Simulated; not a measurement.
## KF: single-point calculation

KF, computed with PBE0/6-311+G**, RKS, dispersion D3(BJ)-ATM.

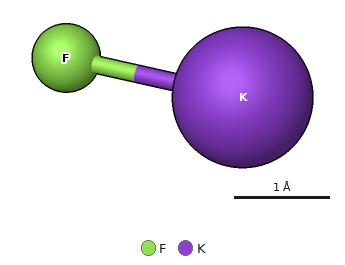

**Figure 1.** The structure as given in the input (ball-and-stick view, seen at a tilt). Sticks mark near contacts. Bond lengths as drawn: F–K 2.11 Å.

### Input file
```yaml
crystal:
  periodic: [false, false, false]
  atoms:
    - {symbol: F, position_ang: [-0.298570, 0.496400, 1.122860]}
    - {symbol: K, position_ang: [-2.225640, 0.661620, 0.268610]}
basis:
  gaussian: {orbitals: 6-311+G_st__st_.json}
hamiltonian: {xc: pbe0, dispersion: d3bjatm}
```

Command:
```bash
dft run job.yaml --threads 1 --pin off --max-ram 2610MiB --events-out events.jsonl --progress --plain --runs-dir runs
```

### Log
```
Functional definition: PBE0
  name "PBE0"
  parameter a = 0.25
  parameter kappa = 0.804
  parameter beta = 0.06672455060314922
  exchange = (1 - a)*pbe_x(kappa = kappa, mu = beta*pi^2/3) + a*exact_x
  correlation = pbe_c(beta = beta)
648 factors; their error is unknown
mean field evaluation 1: about -19032.2119 eV, gradient 5.2e1 eV
mean field evaluation 2: about -18821.5434 eV, gradient 2.5e2 eV
mean field evaluation 4: about -19036.5790 eV, gradient 4.3e0 eV
mean field evaluation 8: about -19036.6185 eV, gradient 4.1e-2 eV
mean field -19036.61854905 eV, -699.5828281941 hartree, gradient 5.6e-6 eV, S^2 0.000000; 0 other end points of the search recorded, 0 dependent functions left out
reference -19036.61860744 eV, -699.5828303398 hartree; 14, 14 occupied and 51, 51 virtual orbitals, 648 factors
Total energy: -19036.62686227 eV, -699.5831336992 hartree
```

### Key numbers

```tsv
quantity	value
outcome	converged
total energy	−699.583134 hartree
SCF energy	−699.582830 hartree
dispersion energy	−0.000303 hartree
basis functions	65
SCF solution under orbital rotations	stable
hardware	1 thread of Intel Xeon @ 2.50GHz (Skylake/Cascade Lake), 189 GiB of memory available, shared host
wall time	4.2 s
peak memory	0.13 GiB
```
